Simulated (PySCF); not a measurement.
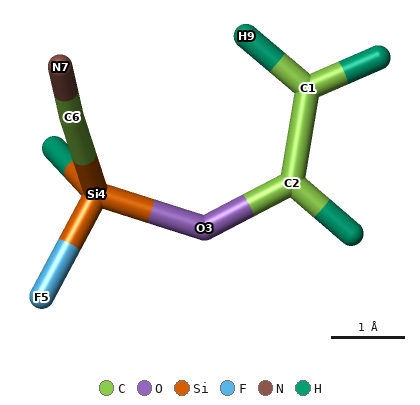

*The input geometry (stick view, seen at a tilt; atoms are numbered from 1 in the order of the input).*

# Geometry relaxation of C3H4FNOSi

The run: geometry relaxation of C3H4FNOSi. Method and program: PBE0-D3(BJ)/def2-SVP geometry optimisation, gas phase (PySCF 2.14.0).

Input
```
{"job": {"xc": "PBE0", "basis": "def2-SVP", "d3": "d3bj", "grid": 1, "shake": 0.01, "kind": "geom"}, "charge": 0, "multiplicity": 1}
C      1.734690     0.271420     0.568190
C      1.384440    -0.472510    -0.462780
O      0.130520    -0.618360    -0.980310
Si    -1.267830     0.017520    -0.681870
F     -2.208210    -0.817210    -1.710600
C     -1.899590    -0.376060     1.047260
N     -2.223110    -0.591930     2.123300
H      2.744390     0.357500     0.903670
H      0.975030     0.884580     1.108630
H      2.110670    -1.069610    -0.989100
H     -1.442880     1.428750    -0.942060
```

The first line tells a small driver script what to run in PySCF; the rest is the geometry in Å.

Run on 1 CPU thread, shared host.

Launch command:
```bash
OMP_NUM_THREADS=1 python <driver script> task.json out
```

Log
```
step   0  E = -635.23503670  max force = 0.068140
step   1  E = -635.24361759  max force = 0.008207
step   2  E = -635.24396705  max force = 0.002555
step   3  E = -635.24365646  max force = 0.005911
step   4  E = -635.24404536  max force = 0.001717
step   5  E = -635.24408433  max force = 0.000686
step   6  E = -635.24409270  max force = 0.000389
optimisation converged
```

Trajectory as extended XYZ (Å, eV, eV/Å), 7 frames, from step=0 to step=6
```
11
Properties=species:S:1:pos:R:3:forces:R:3 step=0 energy=-17285.62580
C     1.7347    0.2714    0.5682   -1.6116   1.0907   0.6592
C     1.3844   -0.4725   -0.4628   -0.2200  -0.3752  -0.3852
O     0.1305   -0.6184   -0.9803    3.2681  -0.8084   0.0620
Si   -1.2678    0.0175   -0.6819   -3.5039  -0.2088   0.1890
F    -2.2082   -0.8172   -1.7106   -0.0391   0.4193   0.4026
C    -1.8996   -0.3761    1.0473    0.9830   0.4730  -2.3045
N    -2.2231   -0.5919    2.1233   -0.6189  -0.3712   1.8664
H     2.7444    0.3575    0.9037    0.8520  -0.1155   0.1785
H     0.9750    0.8846    1.1086    0.4960  -0.3695  -0.2305
H     2.1107   -1.0696   -0.9891    0.2969  -0.3702  -0.4164
H    -1.4429    1.4287   -0.9421    0.0975   0.6358  -0.0211
11
Properties=species:S:1:pos:R:3:forces:R:3 step=1 energy=-17285.85929
C     1.6608    0.2837    0.5853    0.0980   0.1460   0.0509
C     1.3883   -0.4849   -0.4654   -0.1133  -0.0616  -0.0441
O     0.1650   -0.6651   -1.0237   -0.4220   0.0563  -0.1544
Si   -1.3201   -0.0004   -0.7259    0.3450  -0.1610   0.1829
F    -2.4019   -0.7279   -1.6625    0.1627  -0.0559   0.0148
C    -1.7645   -0.3873    1.0331   -0.1359  -0.0269   0.0457
N    -2.0421   -0.6038    2.1385    0.0561   0.0296  -0.1098
H     2.6910    0.3640    0.9383   -0.0651  -0.0359   0.0195
H     0.8930    0.8579    1.1118    0.0274  -0.0051   0.0217
H     2.1515   -1.0714   -0.9848    0.0161   0.0169  -0.0056
H    -1.3827    1.4491   -0.9599    0.0312   0.0976  -0.0215
11
Properties=species:S:1:pos:R:3:forces:R:3 step=2 energy=-17285.86880
C     1.6837    0.3017    0.5756   -0.1314   0.0156  -0.0381
C     1.3784   -0.4776   -0.4611    0.1060  -0.1042  -0.0650
O     0.1554   -0.6634   -1.0178   -0.1124   0.1100   0.0398
Si   -1.3197    0.0002   -0.7104    0.1124  -0.0197   0.0540
F    -2.3666   -0.7414   -1.6717    0.0063  -0.0293  -0.0190
C    -1.8028   -0.4023    1.0327   -0.0404   0.0158  -0.0218
N    -2.0992   -0.6268    2.1306    0.0194   0.0032  -0.0074
H     2.7167    0.3476    0.9218   -0.0033   0.0001  -0.0072
H     0.9398    0.8971    1.1119   -0.0055   0.0038   0.0211
H     2.1331   -1.0757   -0.9796    0.0317   0.0024   0.0133
H    -1.3807    1.4545   -0.9472    0.0172   0.0022   0.0304
11
Properties=species:S:1:pos:R:3:forces:R:3 step=3 energy=-17285.86035
C     1.6376    0.3080    0.5497    0.2856  -0.1694  -0.0345
C     1.3891   -0.5026   -0.4797   -0.2660   0.3040   0.2458
O     0.1608   -0.6737   -1.0269    0.1988  -0.2266  -0.1905
Si   -1.2884    0.0108   -0.6856   -0.0778   0.0795  -0.1069
F    -2.3286   -0.7148   -1.6643   -0.1320   0.0061  -0.0357
C    -1.7936   -0.4090    1.0442    0.0301   0.0283  -0.0570
N    -2.0967   -0.6423    2.1376   -0.0208  -0.0189   0.0809
H     2.6536    0.3688    0.9372    0.0544   0.0734   0.0456
H     0.8655    0.8970    1.0524   -0.0062  -0.0113  -0.0137
H     2.1587   -1.1011   -0.9765   -0.0584   0.0021   0.0117
H    -1.3197    1.4729   -0.9033   -0.0076  -0.0672   0.0543
11
Properties=species:S:1:pos:R:3:forces:R:3 step=4 energy=-17285.87093
C     1.6588    0.2987    0.5683    0.0698  -0.0330  -0.0398
C     1.3837   -0.4879   -0.4715   -0.0674   0.0611   0.0811
O     0.1587   -0.6678   -1.0243   -0.0079  -0.0420  -0.0883
Si   -1.3062    0.0039   -0.7032    0.0395   0.0099   0.0056
F    -2.3562   -0.7321   -1.6650   -0.0298  -0.0170  -0.0200
C    -1.7898   -0.3994    1.0387   -0.0224   0.0152  -0.0413
N    -2.0838   -0.6237    2.1369    0.0040  -0.0047   0.0307
H     2.6846    0.3581    0.9318    0.0141   0.0215   0.0212
H     0.8982    0.8855    1.0910    0.0001  -0.0074   0.0077
H     2.1470   -1.0815   -0.9833   -0.0093   0.0080   0.0103
H    -1.3568    1.4603   -0.9346    0.0094  -0.0115   0.0327
11
Properties=species:S:1:pos:R:3:forces:R:3 step=5 energy=-17285.87200
C     1.6640    0.3022    0.5664   -0.0154   0.0016  -0.0019
C     1.3810   -0.4898   -0.4670    0.0165   0.0293   0.0104
O     0.1580   -0.6711   -1.0248    0.0171  -0.0353  -0.0213
Si   -1.3059    0.0022   -0.7036    0.0002   0.0165   0.0018
F    -2.3564   -0.7242   -1.6735   -0.0034  -0.0011  -0.0023
C    -1.7986   -0.4058    1.0340   -0.0196  -0.0050  -0.0128
N    -2.0959   -0.6322    2.1311    0.0063   0.0005   0.0112
H     2.6903    0.3673    0.9286    0.0030  -0.0114  -0.0032
H     0.9052    0.8917    1.0888   -0.0019   0.0041   0.0058
H     2.1438   -1.0866   -0.9753   -0.0030  -0.0009   0.0003
H    -1.3472    1.4605   -0.9199    0.0002   0.0017   0.0121
11
Properties=species:S:1:pos:R:3:forces:R:3 step=6 energy=-17285.87222
C     1.6627    0.3068    0.5667   -0.0093  -0.0027   0.0034
C     1.3805   -0.4880   -0.4646    0.0096   0.0024  -0.0070
O     0.1597   -0.6728   -1.0264    0.0127  -0.0200  -0.0045
Si   -1.3041    0.0008   -0.7048   -0.0168   0.0180   0.0032
F    -2.3541   -0.7192   -1.6804    0.0075   0.0048   0.0030
C    -1.8037   -0.4122    1.0298   -0.0105  -0.0142  -0.0003
N    -2.1024   -0.6403    2.1262    0.0062   0.0031  -0.0022
H     2.6901    0.3653    0.9276   -0.0038   0.0067   0.0066
H     0.9066    0.9007    1.0883    0.0037  -0.0030  -0.0015
H     2.1443   -1.0878   -0.9677    0.0029   0.0007  -0.0013
H    -1.3414    1.4606   -0.9101   -0.0020   0.0042   0.0007
```

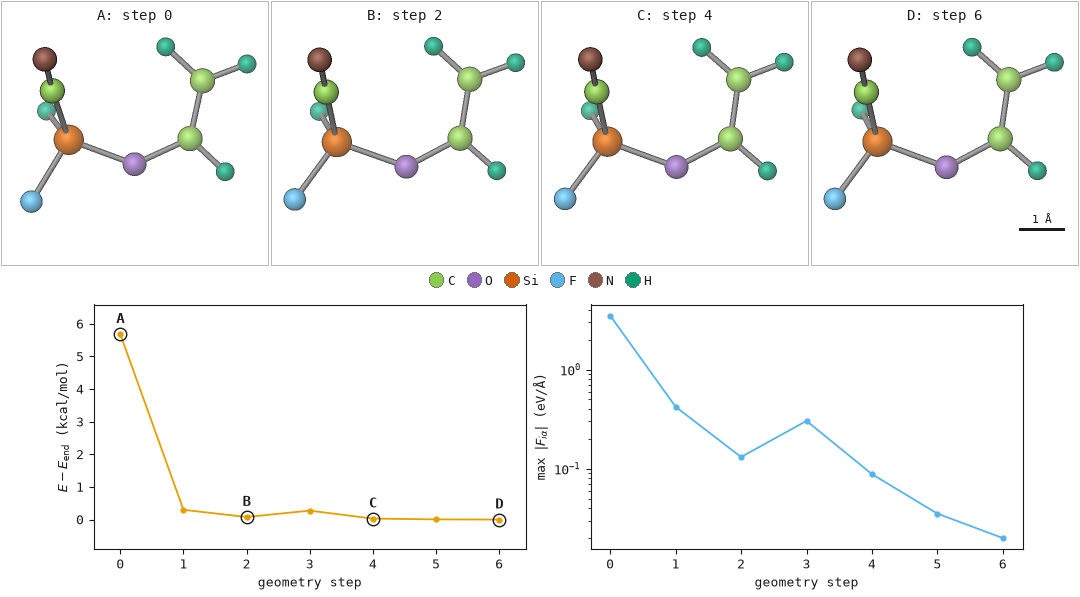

*Frames of the relaxation (ball-and-stick view, seen at a tilt) above the curves, on which the letters mark them (steps are counted from 0).*

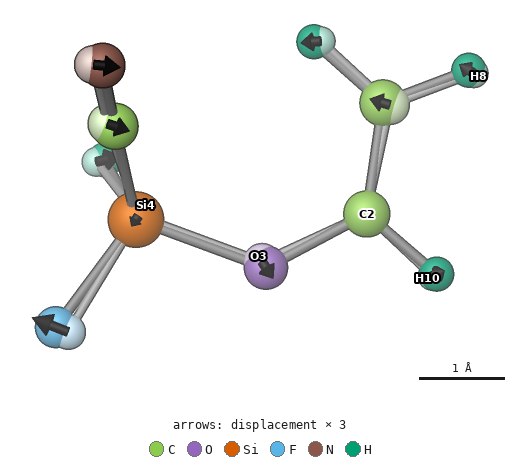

*Start (faint) and end (solid) with the displacements as black arrows, magnified 3 times (ball-and-stick view, seen at a tilt). The two geometries are laid on each other by the best rigid fit.*

The energy falls by 5.68 kcal/mol in 6 geometry steps. The largest force component goes from 3.5 to 0.02 eV/Å. The largest move after the best rigid fit is that of F5, 0.16 Å. Largest moves by element: F 0.16 Å, N 0.11 Å, H 0.11 Å, C 0.10 Å, O 0.08 Å, Si 0.05 Å. Among the contacts that change: O3–Si4 1.565 → 1.643 Å, Si4–C6 1.883 → 1.852 Å, Si4–H11 1.446 → 1.475 Å, C1–H8 1.067 → 1.090 Å. Among the angles that change: O3–Si4–F5 100.8° → 106.3°, O3–Si4–H11 118.1° → 113.6°, C2–C1–H8 122.8° → 119.2°. (Atoms are counted from 1 in the order of the input.)

Summary

| quantity | value |
| --- | --- |
| outcome | converged |
| total energy | −635.244093 hartree |
| dipole moment | 2.99 D |
| point group | C1 |
| wall time | 45 s |
| peak memory | 0.52 GiB |

Hardware: one thread of Arm Neoverse V1. The machine was shared with other jobs.
